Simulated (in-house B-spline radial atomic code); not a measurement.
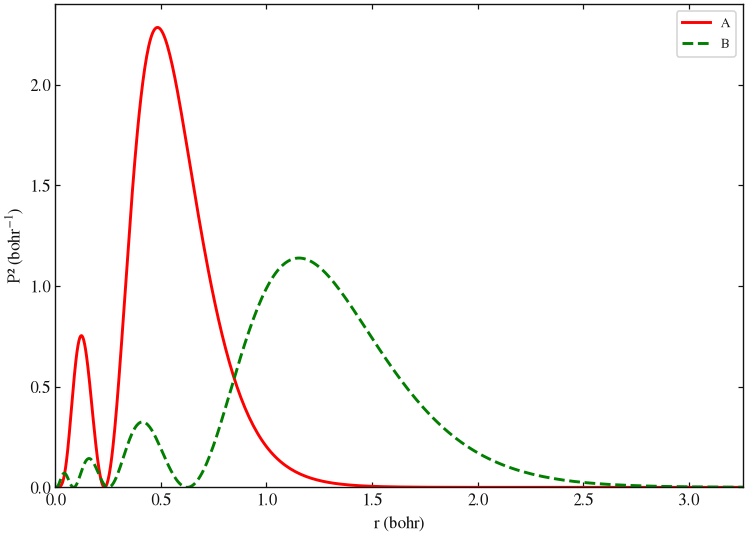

The ytterbium ion Yb⁸⁺ in the configuration [Kr] 4d9 4f12 5s2 5p3 (4d3/2: 4, 4d5/2: 5, 4f5/2: 5.1429, 4f7/2: 6.8571, 5p1/2: 1, 5p3/2: 2). All numbers are computed, not measured: Dirac-Hartree-Fock, average of configuration, Fermi nucleus, basis-set limit (an in-house B-spline radial code).

```
Z = 70
electrons = 62.0
configuration = 1s2 2s2 2p6 3s2 3p6 3d10 4s2 4p6 4d-4 4d+5 4f12 5s2 5p3
hamiltonian = dirac
method = hf
spin_polarised = False
nucleus = fermi
rms_radius = 5.3108
mass_number = 174
atomic_mass = 173.938867545
speed_of_light = 137.035999084
```

The plot shows the radial probability densities P² (large components) of 4d3/2 and 5p3/2.

Question: Which curve belongs to which orbital?

Answer: A is 4d3/2; B is 5p3/2. 4d3/2: outer maximum at 0.485 bohr, ⟨r⟩ = 0.546 bohr, 1 node, eigenvalue −355.0 eV; 5p3/2: outer maximum at 1.15 bohr, ⟨r⟩ = 1.25 bohr, 3 nodes, eigenvalue −148.1 eV.

Time and hardware: the run behind this took 1.2 s of wall time on one thread (processor not recorded).
